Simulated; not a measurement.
# Na3Al2: one candidate of a structure search

Aim: relax a trial structure of Na3Al2 and see where it ends.

Program: an electronic-structure code. Level of theory: DFT PBE, scalar-relativistic, plane waves, PAW. These are calculated values, not measurements.

## (1) The starting structure

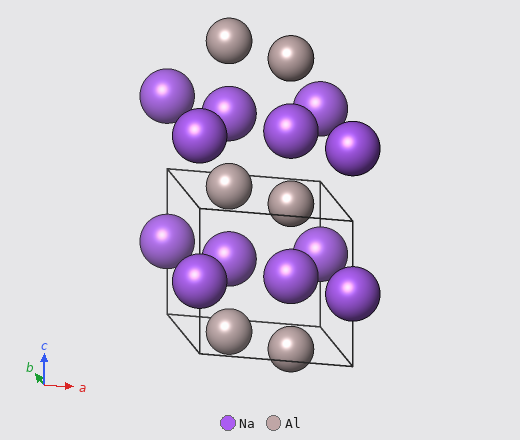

Start, viewed slightly off an axis; sodium purple, aluminium light grey. 1×1×2 cells are drawn. Atoms on the faces are drawn again on the opposite ones.

As a file:

```
CELL_PARAMETERS angstrom
4.93505 0.00000 0.00000
-2.46753 4.27388 0.00000
0.00000 0.00000 4.59113
ATOMIC_POSITIONS crystal
Na 0.66667 0.33333 0.50000
Na 0.00000 0.00000 0.50000
Na 0.33333 0.66667 0.50000
Al 0.33333 0.66667 0.00000
Al 0.66667 0.33333 0.00000
```

A structure generator made this guess: random cell by space group and Wyckoff sites (P6/mmm, No. 191). Lengths come from tabulated atomic sizes and are only a guess.

## (2) The guess as it stands, on a coarse mesh

Input file input.yaml:

```yaml
crystal:
  lattice:
    - [4.93505493, 0.0, 0.0]
    - [-2.46752747, 4.27388294, 0.0]
    - [0.0, 0.0, 4.59113409]
  atoms:
    - { symbol: Na, position: [0.66666667, 0.33333333, 0.5] }
    - { symbol: Na, position: [0.0, 0.0, 0.5] }
    - { symbol: Na, position: [0.33333333, 0.66666667, 0.5] }
    - { symbol: Al, position: [0.33333333, 0.66666667, 0.0] }
    - { symbol: Al, position: [0.66666667, 0.33333333, 0.0] }
basis:
  ecutwfc: 420
kpoints:
  mp_grid: { grid: [6, 6, 4] }
hamiltonian:
  xc: pbe
scf:
  occupations: { method: gaussian, width: 0.1 }
  lower_state_search: "off"
output:
  forces: true
  stress: true
  eigenvalues: true
```

On the command line:

```
$ dft run input.yaml --threads 1 --pin off --max-ram 2560MiB --backend cpu --events-out ev --progress --plain --runs-dir out
```

The log of the run, shortened:

```text
[...]
SCF converged after 6 iterations
Free energy (F): -5529.100362 eV
[...]
E sigma→0 (E₀):  -5529.095608 eV
Entropy (-TS):   -0.009508 eV (-1.902 meV/atom)
Fermi energy:    5.860673 eV
[...]
--- Forces (eV/Å), atoms counted from 1 ---
  atom   1  Na    -0.00000000    -0.00000000     0.00000000
  atom   2  Na     0.00000000    -0.00000000     0.00000000
  atom   3  Na     0.00000000     0.00000000    -0.00000000
  atom   4  Al     0.00000000    -0.00000000     0.00000000
  atom   5  Al    -0.00000000     0.00000000    -0.00000000
[...]
--- Stress (GPa, compression-positive) ---
        4.392879       0.000000       0.000000
        0.000000       4.392879       0.000000
        0.000000       0.000000      41.972919
  P = ⅓ Tr σ = 16.9196 GPa (169.196 kbar)
--- Band table (eV; the first three rows and the last of 21) ---
  k-point 0: bands = ["-47.5320", "-47.4912", "-47.4673", "-19.6219", "-19.5660", "-19.5148", "-19.5148", "-19.4947", "-19.4947", "-19.3213", "-19.2690", "-19.2690", "-1.9361", "4.8803", "4.9758", "4.9758", "5.2255", "6.6029", "7.0494", "7.0494", "10.0417", "10.4397"]
[...]
```

Run time: 5.2 s. Hardware: 1 thread of Intel Xeon at 2.50GHz (Skylake/Cascade Lake), shared host; peak memory 0.36 GiB.

From the probe: pressure 16.9 GPa, largest force 0.00 eV/Å, gap on this mesh none (metal). A cheap, loose relaxation comes first.

## (3) Rough relaxation on the coarse mesh

Changes to input.yaml since step 2:

```diff
@@ -24 +24,6 @@
   eigenvalues: true
+relax:
+  adjacent_minimum: "off"
+  f_tol: 0.04
+  max_steps: 70
+  cell: { stress_tol: 0.4 }
```

On the command line:

```
$ dft run input.yaml --threads 1 --pin off --max-ram 2560MiB --backend cpu --events-out ev --progress --plain --runs-dir out
```

The log of the run:

```text
Warning: RAYON_NUM_THREADS=1 ignored (pool sized by the plan → 1); use --threads N
Engine: dft, x86_64-unknown-linux-gnu
Pseudopotentials: kind: paw
Pseudopotential: Na, paw, valence charge 9, recommended cutoff 420 eV (normal), Na.paw
Pseudopotential: Al, paw, valence charge 3, recommended cutoff 420 eV (normal), Al.paw
Functional definition: PBE
  parameter kappa = 0.804
  parameter beta = 0.06672455060314922
  exchange = pbe_x(kappa = kappa, mu = beta*pi^2/3)
  correlation = pbe_c(beta = beta)
Crystal: 5 atoms, lattice volume = 96.835 Å³
Basis set: ecut = 420 eV, 1917 PW (Γ), exchange–correlation on 72×72×64 points (8 copies of the dense FFT grid, shifted against one another)
Bands: 22, of which v1, the nominal top of the filled ones, is band 17 counted from 1 (16 counted from 0)
Symmetry: 24 space group operations
Space group: P6/mmm (ITA 191), of the structure as read, at distance tolerance 4.6e-5 Å
k-points: 21 of 144
Non-local potential: Na, projectors of the file, l = 0: 3, l = 1: 2, l = 2: 1
Non-local potential: Al, projectors of the file, l = 0: 2, l = 1: 2, l = 2: 1
PAW form: soft (Blöchl's): semilocal exchange-correlation on the pseudo side does not see the compensation charge
PAW one-centre angular grid: Na, 110 points (default); XC on 64 Gauss nodes
PAW one-centre angular grid: Al, 110 points (default); XC on 64 Gauss nodes
Initial density: superposition of atomic densities (neutral atoms: chi_scale 0, normalization atom), corrected by the library's trained network
Initial wavefunctions: pseudopotential atomic-orbital guess
Functional: x = pbe(κ = 0.804, μ = 0.2195149727645171), c = pbe(β = 0.06672455060314922)
SCF iter   1: F=—  HF=-5529.113128 eV  |F-HF|=—  |Δ(HF+E_count)|=         —  Δρ=3.72e-3  dr2=3.46e-2  ethr=1.77e-3  ⟨swp⟩=5.6  Hψ=2149  notcnv=0
preconditioner: auto → Resta (q_TF=auto, 2.280 Å⁻¹)  ε∞=4.7  [insulator: Δε(μ)=0.143 eV  Ē_g=5.905 eV  σ=0.100 eV  W_gap=0.62  n_scr=20 (ndim 8)  ℏωp=11.3 eV  f_vac=0.000  D(μ)=1.97/eV (n_scr^D=8)  ε∞_Penn≈4.7]
SCF iter   2: F=—  HF=-5529.103164 eV  |F-HF|=—  |Δ(HF+E_count)|=   9.96e-3  Δρ=1.70e-3  dr2=9.46e-3  ethr=1.05e-4  ⟨swp⟩=2.0  Hψ=880  notcnv=0
SCF iter   3: F=—  HF=-5529.100516 eV  |F-HF|=—  |Δ(HF+E_count)|=   2.65e-3  Δρ=6.02e-4  dr2=5.56e-4  ethr=2.87e-5  ⟨swp⟩=2.0  Hψ=528  notcnv=0  defer=1
SCF iter   4: F=—  HF=-5529.100330 eV  |F-HF|=—  |Δ(HF+E_count)|=   1.87e-4  Δρ=1.53e-4  dr2=2.49e-5  ethr=1.69e-6  ⟨swp⟩=2.0  Hψ=718  notcnv=0  defer=1
SCF iter   5: F=—  HF=-5529.100363 eV  |F-HF|=—  |Δ(HF+E_count)|=   3.32e-5  Δρ=5.40e-5  dr2=1.37e-6  ethr=7.53e-8  ⟨swp⟩=2.0  Hψ=716  notcnv=0  defer=1
SCF iter   6: F=-5529.100362 eV  HF=-5529.100362 eV  |F-HF|=4.32e-8  |Δ(HF+E_count)|=   6.18e-7  Δρ=1.02e-5  dr2=5.36e-8  ethr=3.03e-10  ⟨swp⟩=6.4  Hψ=2323  notcnv=0
SCF 1 converged in 6 iterations: F = -5529.100362 eV  dr2 = 5.36e-8
relax step   1: F+E_penalty+E_count = -5529.10036218 eV  Δ(F+E_penalty+E_count) = +0.000e0 eV  max|allowed force component| = 1.480e-17 eV/Å  Δτ_max = 0.0000 Å  P = +16.920 GPa  Ω = 96.835 Å³  (6 SCF iters, dr2 threshold 1.00e-7 eV, accepted)
Crystal: 5 atoms, lattice volume = 103.415 Å³
Basis set: ecut = 420 eV, 2027 PW (Γ), exchange–correlation on 72×72×64 points (8 copies of the dense FFT grid, shifted against one another)
Initial density: handed on by an earlier stage of this run
Initial wavefunctions: those handed on with the density
iter 1 solved again at ethr=2.92e-5 eV; its pass at ethr=3.10e-3 eV (dr2=9.62e-3 eV) is discarded
SCF iter   1: F=—  HF=-5530.189721 eV  |F-HF|=—  |Δ(HF+E_count)|=         —  Δρ=1.91e-3  dr2=9.74e-3  ethr=2.92e-5  ⟨swp⟩=1.1  Hψ=2530  notcnv=0
preconditioner: auto → Kerker (q_TF=auto, 2.255 Å⁻¹)  [metal: Δε(μ)=0.062 eV  Ē_g=5.726 eV  σ=0.100 eV  W_gap=0.32  n_scr=20 (ndim 8)  ℏωp=11.0 eV  f_vac=0.000  D(μ)=2.63/eV (n_scr^D=20)]
SCF iter   2: F=—  HF=-5530.187283 eV  |F-HF|=—  |Δ(HF+E_count)|=   2.44e-3  Δρ=1.28e-3  dr2=4.55e-3  ethr=2.92e-5  ⟨swp⟩=1.2  Hψ=468  notcnv=0
SCF iter   3: F=—  HF=-5530.185643 eV  |F-HF|=—  |Δ(HF+E_count)|=   1.64e-3  Δρ=2.78e-4  dr2=1.92e-4  ethr=1.38e-5  ⟨swp⟩=2.0  Hψ=546  notcnv=0
SCF iter   4: F=—  HF=-5530.185729 eV  |F-HF|=—  |Δ(HF+E_count)|=   8.65e-5  Δρ=1.11e-4  dr2=1.66e-5  ethr=5.81e-7  ⟨swp⟩=2.0  Hψ=686  notcnv=0
SCF iter   5: F=—  HF=-5530.185726 eV  |F-HF|=—  |Δ(HF+E_count)|=   2.79e-6  Δρ=3.25e-5  dr2=2.16e-6  ethr=5.04e-8  ⟨swp⟩=2.1  Hψ=524  notcnv=0
SCF iter   6: F=-5530.185726 eV  HF=-5530.185726 eV  |F-HF|=4.37e-8  |Δ(HF+E_count)|=   6.91e-8  Δρ=8.46e-6  dr2=1.68e-7  ethr=1.52e-9  ⟨swp⟩=5.6  Hψ=1872  notcnv=0
SCF 2 converged in 6 iterations: F = -5530.185726 eV  dr2 = 1.68e-7
relax step   2: F+E_penalty+E_count = -5530.18572639 eV  Δ(F+E_penalty+E_count) = -1.085e0 eV  max|allowed force component| = 6.476e-17 eV/Å  Δτ_max = 0.0000 Å  P = +11.667 GPa  Ω = 103.415 Å³  energy of the carried Pulay correction = -1.072e-3 eV  (6 SCF iters, dr2 threshold 5.00e-7 eV, accepted)
Crystal: 5 atoms, lattice volume = 109.601 Å³
Basis set: ecut = 420 eV, 2159 PW (Γ), exchange–correlation on 72×72×64 points (8 copies of the dense FFT grid, shifted against one another)
iter 1 solved again at ethr=1.91e-5 eV; its pass at ethr=3.10e-3 eV (dr2=6.30e-3 eV) is discarded
SCF iter   1: F=—  HF=-5530.922263 eV  |F-HF|=—  |Δ(HF+E_count)|=         —  Δρ=1.40e-3  dr2=6.35e-3  ethr=1.91e-5  ⟨swp⟩=2.0  Hψ=2801  notcnv=0
preconditioner: auto → Kerker (q_TF=auto, 2.234 Å⁻¹)  [metal: Δε(μ)=0.061 eV  Ē_g=5.534 eV  σ=0.100 eV  W_gap=0.33  n_scr=20 (ndim 8)  ℏωp=10.6 eV  f_vac=0.001  D(μ)=1.21/eV (n_scr^D=2)]
SCF iter   2: F=—  HF=-5530.920726 eV  |F-HF|=—  |Δ(HF+E_count)|=   1.54e-3  Δρ=9.48e-4  dr2=2.86e-3  ethr=1.91e-5  ⟨swp⟩=1.1  Hψ=465  notcnv=0
SCF iter   3: F=—  HF=-5530.919813 eV  |F-HF|=—  |Δ(HF+E_count)|=   9.13e-4  Δρ=2.04e-4  dr2=1.16e-4  ethr=8.67e-6  ⟨swp⟩=2.0  Hψ=538  notcnv=0
SCF iter   4: F=—  HF=-5530.920067 eV  |F-HF|=—  |Δ(HF+E_count)|=   2.54e-4  Δρ=9.22e-5  dr2=5.96e-6  ethr=3.52e-7  ⟨swp⟩=2.0  Hψ=686  notcnv=0
SCF iter   5: F=—  HF=-5530.920066 eV  |F-HF|=—  |Δ(HF+E_count)|=   1.48e-6  Δρ=2.65e-5  dr2=9.98e-7  ethr=1.80e-8  ⟨swp⟩=2.0  Hψ=783  notcnv=0
SCF iter   6: F=-5530.920066 eV  HF=-5530.920066 eV  |F-HF|=1.49e-8  |Δ(HF+E_count)|=   2.42e-7  Δρ=5.77e-6  dr2=5.11e-8  ethr=1.52e-9  ⟨swp⟩=5.3  Hψ=1840  notcnv=0
SCF 3 converged in 6 iterations: F = -5530.920066 eV  dr2 = 5.11e-8
relax step   3: F+E_penalty+E_count = -5530.92006610 eV  Δ(F+E_penalty+E_count) = -7.343e-1 eV  max|allowed force component| = 4.106e-17 eV/Å  Δτ_max = 0.0000 Å  P = +7.845 GPa  Ω = 109.601 Å³  energy of the carried Pulay correction = -2.021e-3 eV  (6 SCF iters, dr2 threshold 5.00e-7 eV, accepted)
[... from here on, the SCF cycles and remarks between the steps are left out ...]
relax step   4: F+E_penalty+E_count = -5531.39643747 eV  Δ(F+E_penalty+E_count) = -4.764e-1 eV  max|allowed force component| = 3.284e-17 eV/Å  Δτ_max = 0.0000 Å  P = +4.811 GPa  Ω = 116.742 Å³  energy of the carried Pulay correction = -3.047e-3 eV  (6 SCF iters, dr2 threshold 5.00e-7 eV, accepted)
relax step   5: F+E_penalty+E_count = -5531.67178692 eV  Δ(F+E_penalty+E_count) = -2.753e-1 eV  max|allowed force component| = 2.082e-17 eV/Å  Δτ_max = 0.0000 Å  P = +2.040 GPa  Ω = 125.905 Å³  energy of the carried Pulay correction = -4.265e-3 eV  (6 SCF iters, dr2 threshold 5.00e-7 eV, accepted)
relax step   6: F+E_penalty+E_count = -5531.74683891 eV  Δ(F+E_penalty+E_count) = -7.505e-2 eV  max|allowed force component| = 3.608e-17 eV/Å  Δτ_max = 0.0000 Å  P = -0.152 GPa  Ω = 136.031 Å³  energy of the carried Pulay correction = -5.497e-3 eV  (6 SCF iters, dr2 threshold 5.00e-7 eV, accepted)
relax step   7: F+E_penalty+E_count = -5531.75085926 eV  Δ(F+E_penalty+E_count) = -4.020e-3 eV  max|allowed force component| = 4.672e-17 eV/Å  Δτ_max = 0.0000 Å  P = -0.057 GPa  Ω = 134.930 Å³  energy of the carried Pulay correction = -5.374e-3 eV  (5 SCF iters, dr2 threshold 5.00e-7 eV, accepted)
relax step   8: F+E_penalty+E_count = -5531.84572586 eV  Δ(F+E_penalty+E_count) = -9.487e-2 eV  max|allowed force component| = 9.622e-17 eV/Å  Δτ_max = 0.0000 Å  P = +0.846 GPa  Ω = 134.930 Å³  stress off target by 2.10e0 GPa  SCF on the basis re-selected at this cell (its energy is not comparable with the rows above)  (8 SCF iters)
relax step   9: F+E_penalty+E_count = -5531.87057781 eV  Δ(F+E_penalty+E_count) = -2.485e-2 eV  max|allowed force component| = 8.211e-17 eV/Å  Δτ_max = 0.0000 Å  P = +0.210 GPa  Ω = 139.299 Å³  energy of the carried Pulay correction = -4.406e-4 eV  (6 SCF iters, dr2 threshold 5.00e-7 eV, accepted)
relax step  10: F+E_penalty+E_count = -5531.87195620 eV  Δ(F+E_penalty+E_count) = -1.378e-3 eV  max|allowed force component| = 6.476e-17 eV/Å  Δτ_max = 0.0000 Å  P = +0.005 GPa  Ω = 140.845 Å³  energy of the carried Pulay correction = -6.361e-4 eV  (5 SCF iters, dr2 threshold 5.00e-7 eV, accepted)
iter 1 solved again at ethr=6.90e-8 eV; its pass at ethr=3.10e-3 eV (dr2=2.28e-5 eV) is discarded
SCF iter   1: F=—  HF=-5531.867332 eV  |F-HF|=—  |Δ(HF+E_count)|=         —  Δρ=4.13e-4  dr2=8.23e-6  ethr=6.90e-8  ⟨swp⟩=3.2  Hψ=3435  notcnv=0
preconditioner: auto → Kerker (q_TF=auto, 2.142 Å⁻¹)  [metal: Δε(μ)=0.086 eV  Ē_g=4.799 eV  σ=0.100 eV  W_gap=0.42  n_scr=22 (ndim 8)  ℏωp=9.4 eV  f_vac=0.006  D(μ)=0.93/eV (n_scr^D=2)]
SCF iter   2: F=—  HF=-5531.871338 eV  |F-HF|=—  |Δ(HF+E_count)|=   4.01e-3  Δρ=2.08e-4  dr2=1.32e-6  ethr=2.49e-8  ⟨swp⟩=2.3  Hψ=710  notcnv=0
SCF iter   3: F=—  HF=-5531.872518 eV  |F-HF|=—  |Δ(HF+E_count)|=   1.18e-3  Δρ=4.02e-5  dr2=2.81e-7  ethr=4.00e-9  ⟨swp⟩=2.3  Hψ=780  notcnv=0
SCF iter   4: F=—  HF=-5531.872560 eV  |F-HF|=—  |Δ(HF+E_count)|=   4.18e-5  Δρ=7.69e-6  dr2=1.40e-7  ethr=8.51e-10  ⟨swp⟩=2.0  Hψ=698  notcnv=0
SCF iter   5: F=—  HF=-5531.872561 eV  |F-HF|=—  |Δ(HF+E_count)|=   9.87e-7  Δρ=2.46e-6  dr2=2.78e-8  ethr=4.23e-10  ⟨swp⟩=2.0  Hψ=541  notcnv=0
SCF iter   6: F=—  HF=-5531.872561 eV  |F-HF|=—  |Δ(HF+E_count)|=   1.02e-8  Δρ=1.44e-6  dr2=1.01e-8  ethr=8.43e-11  ⟨swp⟩=2.7  Hψ=693  notcnv=0
SCF iter   7: F=—  HF=-5531.872561 eV  |F-HF|=—  |Δ(HF+E_count)|=  8.33e-10  Δρ=8.38e-7  dr2=4.03e-9  ethr=3.05e-11  ⟨swp⟩=1.3  Hψ=469  notcnv=0
SCF iter   8: F=-5531.872561 eV  HF=-5531.872561 eV  |F-HF|=8.19e-12  |Δ(HF+E_count)|=  3.64e-10  Δρ=2.79e-7  dr2=4.47e-10  ethr=9.70e-12  ⟨swp⟩=4.0  Hψ=1336  notcnv=0
SCF 11 converged in 8 iterations: F = -5531.872561 eV  dr2 = 4.47e-10
relax step  11: F+E_penalty+E_count = -5531.87256084 eV  Δ(F+E_penalty+E_count) = -6.046e-4 eV  max|allowed force component| = 9.391e-17 eV/Å  Δτ_max = 0.0000 Å  P = +0.002 GPa  Ω = 140.845 Å³  stress off target by 5.95e-2 GPa  SCF on the basis re-selected at this cell (its energy is not comparable with the rows above)  (8 SCF iters)
basis re-selected at this cell: Δ(F+E_penalty+E_count) = -6.046e-4 eV, ΔP = -0.003 GPa vs the last step (what re-selecting the basis moved, of the pressure what is left beyond the Pulay correction that the steps carried, after the strain that the cell walked since its last selection, with what the two solves' SCF thresholds leave and, on support functions, any second-order correction that the steps lacked; it is no measure of the basis error at this ecutwfc). This SCF's stress stands 5.95e-2 GPa from its target on what of the cell is left free (relax.cell.stress_tol is 4.00e-1 GPa) and its largest allowed force component is 9.39e-17 eV/Å (relax.f_tol is 4.00e-2 eV/Å): within both
SCF converged after 8 iterations
Free energy (F): -5531.872561 eV
Harris-Foulkes:  -5531.872561 eV  (|F-HF|=8.19e-12)
Internal energy: -5531.867906 eV  (E = F + TS)
E sigma→0 (E₀):  -5531.870234 eV
Entropy (-TS):   -0.004654 eV (-0.931 meV/atom)
Fermi energy:    2.932597 eV
--- Per-component energies (eV) ---
  E_band       = -693.108652
  E_kinetic    = 399.193853
  E_local      = -4736.554902  (includes V_loc(G=0)·N_el)
  E_nonlocal   = 367.701979
  E_hartree    = 1801.944924
  E_xc         = -191.087061
  E_vxc        = -201.141885  (∫ρ·V_xc dr)
  E_paw        = -1723.572718  (= ΣΔE_a)
  E_vpaw       = -126.197476  (= ΣTr[D̂ρ^β])
  E_aug_tail   = -0.000095  (compensation charges beyond the density's cutoff)
  E_ewald      = -1449.493886
  E_smearing   = -0.004654  (= −TS)
  E_closure    = -0.000000  (closes the sum)
  Σ components = -5531.872561   (vs F -5531.872561, Δ=0.00e0)
--- Forces (eV/Å), atoms counted from 1 ---
  atom   1  Na    -0.00000000    -0.00000000     0.00000000
  atom   2  Na     0.00000000     0.00000000     0.00000000
  atom   3  Na     0.00000000     0.00000000     0.00000000
  atom   4  Al     0.00000000     0.00000000     0.00000000
  atom   5  Al    -0.00000000    -0.00000000     0.00000000
  max |Σ_I F_I| component: 9.25e-18 eV/Å
--- Stress (GPa, compression-positive) ---
        0.033235       0.000000       0.000000
       -0.000000       0.033235       0.000000
        0.000000       0.000000      -0.059491
  P = ⅓ Tr σ = 0.0023 GPa (0.023 kbar)
--- Band table (eV; the first three rows and the last of 21) ---
  k-point 0: bands = ["-50.4275", "-49.9364", "-49.9215", "-22.3877", "-22.3877", "-22.2944", "-21.9367", "-21.9367", "-21.8377", "-21.8377", "-21.8207", "-21.7961", "-3.3458", "1.6465", "1.9810", "2.3048", "3.0086", "3.0086", "5.0419", "5.0419", "6.3997", "7.4119"]
  k-point 1: bands = ["-50.4275", "-49.9364", "-49.9215", "-22.3877", "-22.3877", "-22.2944", "-21.9367", "-21.9367", "-21.8377", "-21.8377", "-21.8209", "-21.7962", "-3.2073", "0.2288", "2.3940", "3.0932", "3.0932", "3.9084", "5.2493", "5.2493", "6.0473", "6.6990"]
  k-point 2: bands = ["-50.4275", "-49.9364", "-49.9215", "-22.3877", "-22.3877", "-22.2944", "-21.9367", "-21.9367", "-21.8377", "-21.8377", "-21.8211", "-21.7963", "-3.0363", "-0.4308", "2.4932", "3.1905", "3.1905", "5.6138", "5.6138", "5.7262", "5.7981", "6.1448"]
  k-point 20: bands = ["-50.4272", "-49.9291", "-49.9291", "-22.3872", "-22.3872", "-22.2938", "-21.9499", "-21.8846", "-21.8846", "-21.8327", "-21.8090", "-21.8090", "-1.3656", "-1.3656", "1.4275", "1.6567", "1.6567", "2.7218", "6.5919", "6.5919", "7.2055", "7.2794"]
--- Relaxed structure (9 steps of the walk, 9 accepted, 2 SCFs on fresh bases) ---
  F+E_penalty+E_count = -5531.87256084 eV   max|allowed force component| = 9.391e-17 eV/Å   (the final SCF, on the basis selected at the relaxed cell)
  cell:  # Å, volume = 140.8453 Å³
    - [5.255557380530353, 3.0742287592671386e-9, -4.829450640259995e-34]
    - [-2.627778692927536, 4.551446201048971, 2.4147253225765005e-34]
    - [8.34393726260181e-34, 5.054500457153021e-34, 5.888085876790677]
  atoms:
    - { symbol: Na, position: [0.6666666666666666, 0.33333333333333337, 0.5] }
    - { symbol: Na, position: [-1.017145043504994e-34, -1.2993098042740455e-34, 0.5] }
    - { symbol: Na, position: [0.33333333333333337, 0.6666666666666667, 0.5] }
    - { symbol: Al, position: [0.33333333333333337, 0.6666666666666667, -1.7326449663517863e-35] }
    - { symbol: Al, position: [0.6666666666666666, 0.33333333333333337, 4.210114929272575e-35] }
```

Run time: 74 s. Hardware: 1 thread of Intel Xeon at 2.50GHz (Skylake/Cascade Lake), shared host; peak memory 0.41 GiB.

The steps of the relaxation:

```csv
step,energy from step 1 (eV/cell),largest force component (eV/Å),pressure (GPa),volume (Å³)
1,0.0000,0.0000,16.92,96.84
2,-1.0854,0.0000,11.67,103.41
3,-1.8197,0.0000,7.85,109.60
4,-2.2961,0.0000,4.81,116.74
5,-2.5714,0.0000,2.04,125.91
6,-2.6465,0.0000,-0.15,136.03
7,-2.6505,0.0000,-0.06,134.93
8,-2.7454,0.0000,0.85,134.93
9,-2.7702,0.0000,0.21,139.30
10,-2.7716,0.0000,0.01,140.85
11,-2.7722,0.0000,0.00,140.85
```

Step 1 is the start. Steps 8, 11 each repeat the geometry before them on a plane-wave basis chosen anew, so the energy can jump there without any move.

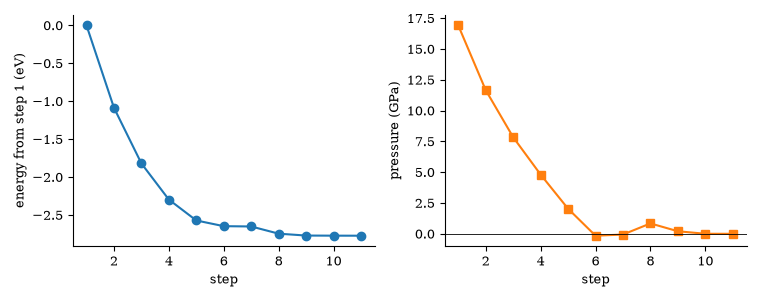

Energy and pressure along the relaxation.

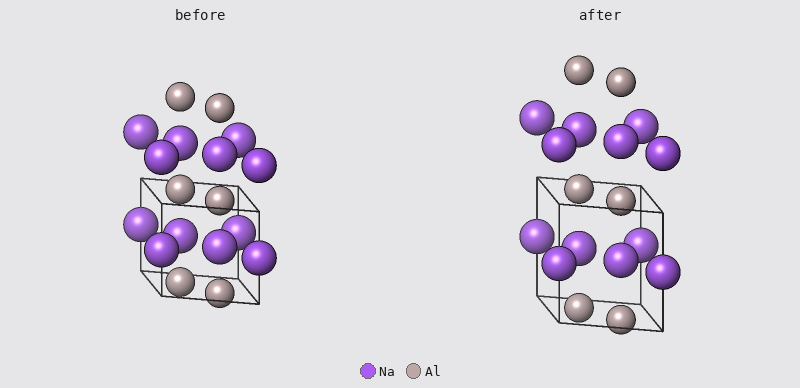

Before and after, at one scale.

|  | before | after | change |
| --- | --- | --- | --- |
| a (Å) | 4.935 | 5.256 | +6.5 % |
| b (Å) | 4.935 | 5.256 | +6.5 % |
| c (Å) | 4.591 | 5.888 | +28.2 % |
| volume (Å³/atom) | 19.37 | 28.17 | +45.4 % |
| shortest distance (Å) | 2.296 | 2.944 | +28.2 % |
| space group (0.01 Å) | P6/mmm | P6/mmm | same |

Forces and stress were held to the start's 24 operations: a distortion of lower symmetry was not tested.

(Part 1 of 2 ends here.)
